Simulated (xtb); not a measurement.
**BSiHSF2: geometry relaxation (part 1 of 3)**

The run: geometry relaxation of BSiHSF2, SMILES FB1S[SiH]1F. Method and program: GFN2-xTB (xtb 6.7.1).

The geometry: force field.

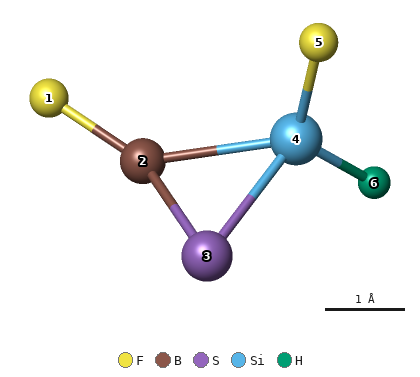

Figure 1. The input geometry (ball-and-stick view, seen at a tilt; atoms are numbered from 1 in the order of the input). Bond lengths as drawn: B–F 1.50 Å, B–S 1.99 Å, B–Si 2.03 Å, F–Si 1.66 Å, H–Si 1.48 Å and S–Si 2.10 Å.

Input (struc.tmol):
```
$coord
      1.009680668388     -4.724315311564      0.094486306231  f
     -0.353189812693     -2.247829225242      0.393063033922  b
     -3.159433107762     -0.022109795658     -0.775543601546  s
      0.381724677174      1.508757337901      0.152500898257  si
      1.913158728571      2.344205257598     -2.446250468328  f
      0.287616316168      3.019971319764      2.494438484506  h
$end
```

File .CHRG:
```
0
```

File .UHF:
```
0
```

Hardware: 1 thread of Intel Xeon @ 2.50GHz (Skylake/Cascade Lake), 160 GiB of memory available, shared host.

Run as:
```bash
xtb struc.tmol --json -o | tee run.log
```

The program's output:
```
* xtb version 6.7.1
   ID    Z sym.   atoms
    1    9 f      1, 5
    2    5 b      2
    3   16 s      3
    4   14 si     4
    5    1 h      6

           -------------------------------------------------
          |                Calculation Setup                |
           -------------------------------------------------

          program call               : xtb struc.tmol --json -o
          coordinate file            : struc.tmol
          omp threads                :                     1

           -------------------------------------------------
          |                 G F N 2 - x T B                 |
           -------------------------------------------------

      * Hamiltonian:
        H0-scaling (s, p, d)           1.850000    2.230000    2.230000
        zeta-weighting                 0.500000
      * Dispersion:
        s8                             2.700000
        a1                             0.520000
        a2                             5.000000
        s9                             5.000000
      * Repulsion:
        kExp                           1.500000    1.000000
        rExp                           1.000000
      * Coulomb:
        alpha                          2.000000
        third order                    shell-resolved
        anisotropic                    true
        a3                             3.000000
        a5                             4.000000
        cn-shift                       1.200000
        cn-exp                         4.000000
        max-rad                        5.000000

          ...................................................
          :                      SETUP                      :
          :.................................................:
          :  # basis functions                  33          :
          :  # atomic orbitals                  31          :
          :  # shells                           13          :
          :  # electrons                        28          :
          :  max. iterations                   250          :
          :  Hamiltonian                  GFN2-xTB          :
          :  restarted?                      false          :
          :  GBSA solvation                  false          :
          :  PC potential                    false          :
          :  electronic temp.          300.0000000     K    :
          :  accuracy                    1.0000000          :
          :  -> integral cutoff          0.2500000E+02      :
          :  -> integral neglect         0.1000000E-07      :
          :  -> SCF convergence          0.1000000E-05 Eh   :
          :  -> wf. convergence          0.1000000E-03 e    :
          :  Broyden damping             0.4000000          :
          :  net charge                          0          :
          :  unpaired electrons                  0          :
          ...................................................

 iter      E             dE          RMSdq      gap      omega  full diag
   1    -16.0476444 -0.160476E+02  0.135E+01    2.36       0.0  T
   2    -15.8636137  0.184031E+00  0.116E+01    1.28       1.0  T
   3    -16.0535055 -0.189892E+00  0.682E+00    2.87       1.0  T
   4    -16.2330383 -0.179533E+00  0.377E+00    1.79       1.0  T
   5    -16.2632032 -0.301649E-01  0.224E+00    2.04       1.0  T
   6    -16.2640105 -0.807295E-03  0.125E+00    2.12       1.0  T
   7    -16.2655217 -0.151119E-02  0.545E-01    2.09       1.0  T
   8    -16.2661705 -0.648857E-03  0.244E-01    2.10       1.0  T
   9    -16.2662209 -0.503322E-04  0.836E-02    2.11       1.0  T
  10    -16.2662390 -0.181319E-04  0.272E-02    2.12       1.5  T
  11    -16.2662402 -0.123471E-05  0.861E-03    2.12       4.7  T
  12    -16.2662402  0.228171E-07  0.583E-03    2.12       7.0  T
  13    -16.2662403 -0.862052E-07  0.132E-03    2.12      31.0  T
  14    -16.2662403 -0.454844E-08  0.208E-04    2.12     196.2  T
  15    -16.2662403 -0.376694E-10  0.569E-05    2.12     717.7  T

   *** convergence criteria satisfied after 15 iterations ***

         #    Occupation            Energy/Eh            Energy/eV
      -------------------------------------------------------------
         1        2.0000           -0.8738835             -23.7796
       ...           ...                  ...                  ...
         8        2.0000           -0.5341096             -14.5339
         9        2.0000           -0.5085047             -13.8371
        10        2.0000           -0.5077528             -13.8167
        11        2.0000           -0.4852089             -13.2032
        12        2.0000           -0.4426959             -12.0464
        13        2.0000           -0.4152358             -11.2991
        14        2.0000           -0.3892589             -10.5923 (HOMO)
        15                         -0.3113921              -8.4734 (LUMO)
        16                         -0.2346030              -6.3839
        17                         -0.2201597              -5.9908
        18                         -0.2098548              -5.7104
        19                         -0.1503642              -4.0916
       ...                                ...                  ...
        31                          0.7704811              20.9659
      -------------------------------------------------------------
                  HL-Gap            0.0778668 Eh            2.1189 eV
             Fermi-level           -0.3503255 Eh           -9.5328 eV

 SCC (total)                   0 d,  0 h,  0 min,  0.013 sec
 SCC setup                      ...        0 min,  0.000 sec (  0.927%)
 Dispersion                     ...        0 min,  0.000 sec (  0.326%)
 classical contributions        ...        0 min,  0.000 sec (  0.132%)
 integral evaluation            ...        0 min,  0.002 sec ( 13.472%)
 iterations                     ...        0 min,  0.008 sec ( 58.993%)
 molecular gradient             ...        0 min,  0.003 sec ( 24.619%)
 printout                       ...        0 min,  0.000 sec (  1.386%)

         :::::::::::::::::::::::::::::::::::::::::::::::::::::
         ::                     SUMMARY                     ::
         :::::::::::::::::::::::::::::::::::::::::::::::::::::
         :: total energy             -16.228768675504 Eh    ::
         :: gradient norm              0.111285219377 Eh/a0 ::
         :: HOMO-LUMO gap              2.118863320424 eV    ::
         ::.................................................::
         :: SCC energy               -16.266238793990 Eh    ::
         :: -> isotropic ES            0.062453478252 Eh    ::
         :: -> anisotropic ES         -0.000097318997 Eh    ::
         :: -> anisotropic XC         -0.004618474660 Eh    ::
         :: -> dispersion             -0.003531166506 Eh    ::
         :: repulsion energy           0.037470118486 Eh    ::
         :: add. restraining           0.000000000000 Eh    ::
         :: total charge              -0.000000000000 e     ::
         :::::::::::::::::::::::::::::::::::::::::::::::::::::

      -----------------------------------------------------------
     |                   =====================                   |
     |                        A N C O P T                        |
     |                   =====================                   |
     |               Approximate Normal Coordinate               |
     |                Rational Function Optimizer                |
      -----------------------------------------------------------
      -----------------------------------------------------------
     |                   =====================                   |
     |                        A N C O P T                        |
     |                   =====================                   |
     |               Approximate Normal Coordinate               |
     |                Rational Function Optimizer                |
      -----------------------------------------------------------

          ...................................................
          :                      SETUP                      :
          :.................................................:
          :   optimization level            normal          :
          :   max. optcycles                   200          :
          :   ANC micro-cycles                  20          :
          :   degrees of freedom                12          :
          :.................................................:
          :   RF solver                   davidson          :
          :   write xtbopt.log                true          :
          :   linear?                        false          :
          :   energy convergence         0.5000000E-05 Eh   :
          :   grad. convergence          0.1000000E-02 Eh/α :
          :   maxmium RF displ.          1.0000000          :
          :   Hlow (freq-cutoff)         0.1000000E-01      :
          :   Hmax (freq-cutoff)         5.0000000          :
          :   S6 in model hess.         20.0000000          :
          ...................................................

generating ANC from exact Hessian ...
Using Lindh-Hessian (1995)
 Shifting diagonal of input Hessian by    5.5497840857322792E-003
 Lowest  eigenvalues of input Hessian
    0.000000    0.000000    0.000000    0.000000    0.000000    0.000000
    0.010000    0.013621    0.025457    0.034173    0.045775    0.061656
    0.177257    0.220351    0.334993    0.550124    1.020834    1.410324
 Highest eigenvalues
    0.177257    0.220351    0.334993    0.550124    1.020834    1.410324

........................................................................
.............................. CYCLE    1 ..............................
........................................................................

 iter      E             dE          RMSdq      gap      omega  full diag
   1    -16.2662403 -0.162662E+02  0.183E-05    2.12       0.0  T
   2    -16.2662403  0.259348E-12  0.170E-05    2.12    2396.1  T
   3    -16.2662403 -0.365930E-12  0.101E-05    2.12    4033.5  T
     SCC iter.                  ...        0 min,  0.002 sec
     gradient                   ...        0 min,  0.003 sec
 * total energy  :   -16.2287687 Eh     change       -0.6334488E-11 Eh
   gradient norm :     0.1112853 Eh/α   predicted     0.0000000E+00 (-100.00%)
   displ. norm   :     0.4981610 α      lambda       -0.4664207E-01
   maximum displ.:     0.3570662 α      in ANC's #7, #4, #2, ...

........................................................................
.............................. CYCLE    2 ..............................
........................................................................

 iter      E             dE          RMSdq      gap      omega  full diag
   1    -16.3062762 -0.163063E+02  0.148E+00    2.69       0.0  T
   2    -16.3065835 -0.307220E-03  0.109E+00    2.61       1.0  T
   3    -16.3060216  0.561904E-03  0.753E-01    2.71       1.0  T
   4    -16.3068830 -0.861397E-03  0.256E-01    2.61       1.0  T
   5    -16.3071489 -0.265935E-03  0.166E-01    2.67       1.0  T
   6    -16.3072455 -0.966038E-04  0.742E-02    2.65       1.0  T
   7    -16.3072545 -0.896094E-05  0.223E-02    2.65       1.8  T
   8    -16.3072549 -0.421433E-06  0.634E-03    2.65       6.4  T
   9    -16.3072549 -0.353797E-07  0.243E-03    2.65      16.8  T
  10    -16.3072549 -0.512295E-08  0.101E-03    2.65      40.6  T
  11    -16.3072549 -0.427701E-09  0.303E-04    2.65     134.8  T
  12    -16.3072549 -0.267121E-09  0.516E-05    2.65     791.3  T
     SCC iter.                  ...        0 min,  0.006 sec
     gradient                   ...        0 min,  0.004 sec
 * total energy  :   -16.2632980 Eh     change       -0.3452928E-01 Eh
   gradient norm :     0.0827671 Eh/α   predicted    -0.2910848E-01 ( -15.70%)
   displ. norm   :     0.5557744 α      lambda       -0.3746441E-01
   maximum displ.:     0.3822578 α      in ANC's #7, #9, #8, ...

........................................................................
.............................. CYCLE    3 ..............................
........................................................................

 iter      E             dE          RMSdq      gap      omega  full diag
   1    -16.3545782 -0.163546E+02  0.202E+00    3.15       0.0  T
   2    -16.3562274 -0.164916E-02  0.146E+00    2.97       1.0  T
   3    -16.3566001 -0.372675E-03  0.845E-01    3.10       1.0  T
   4    -16.3577072 -0.110711E-02  0.340E-01    3.00       1.0  T
   5    -16.3579843 -0.277142E-03  0.105E-01    3.03       1.0  T
   6    -16.3579870 -0.271078E-05  0.693E-02    3.04       1.0  T
   7    -16.3579912 -0.414440E-05  0.294E-02    3.04       1.4  T
   8    -16.3579915 -0.285970E-06  0.158E-02    3.04       2.6  T
   9    -16.3579918 -0.374510E-06  0.401E-03    3.04      10.2  T
  10    -16.3579919 -0.129772E-07  0.194E-03    3.04      21.1  T
  11    -16.3579919 -0.233064E-08  0.423E-04    3.04      96.6  T
  12    -16.3579919 -0.547615E-10  0.114E-04    3.04     358.3  T
     SCC iter.                  ...        0 min,  0.005 sec
     gradient                   ...        0 min,  0.003 sec
 * total energy  :   -16.2787384 Eh     change       -0.1544042E-01 Eh
   gradient norm :     0.0620431 Eh/α   predicted    -0.2451830E-01 (  58.79%)
   displ. norm   :     0.4310667 α      lambda       -0.1234335E-01
   maximum displ.:     0.3334913 α      in ANC's #2, #4, #1, ...

........................................................................
.............................. CYCLE    4 ..............................
........................................................................
```

The xtb run behind this (6 atoms in its input) took 0.18 s on one thread of Intel Xeon Platinum 8259CL (Skylake/Cascade Lake). The machine was shared with other jobs.
